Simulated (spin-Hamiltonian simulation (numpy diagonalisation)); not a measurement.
# Simulated EPR of a nitrogen-centred radical

The curve is the simulated first-derivative EPR signal of a nitrogen-centred radical in a powder at 9.8 GHz. The parameters are chosen ones, not those of a real sample.

Parameters: spin S = 1/2; g⊥ = 2.0052 and g∥ = 2.0022; A(¹⁴N) = 20.4, 22.9 and 90.3 MHz along x, y and z; line width 1.5 mT from peak to peak.

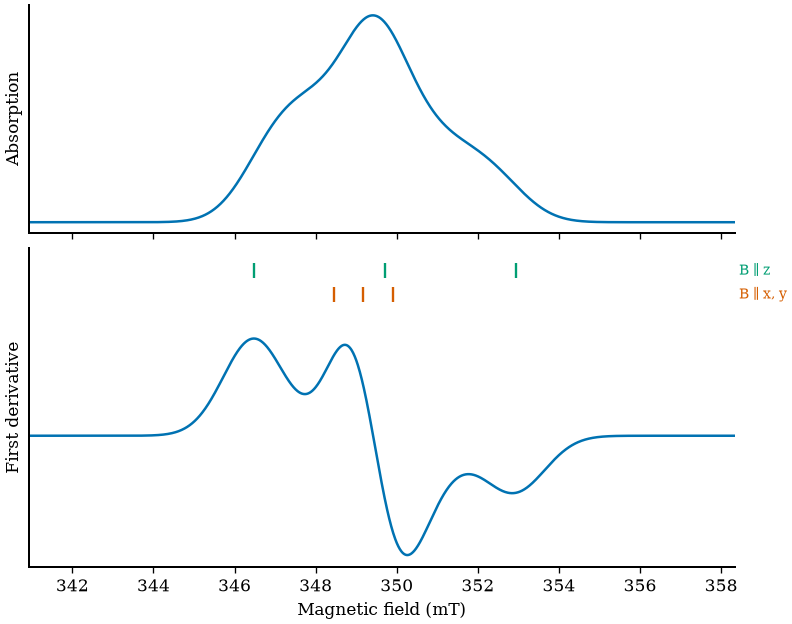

The marks above the curve show where single crystallites absorb with the field along the named axis, the nucleus included. The ¹⁴N nucleus (spin 1) splits the signal into three. The widest comb belongs to crystallites whose z axis lies along the field: 346.5 to 352.9 mT in steps of 3.22 mT, which is |A| = 90.3 MHz at g = 2.002. The anisotropy of g shifts the field by 0.52 mT at most, less than the line width of 1.5 mT, so it isn't resolved.
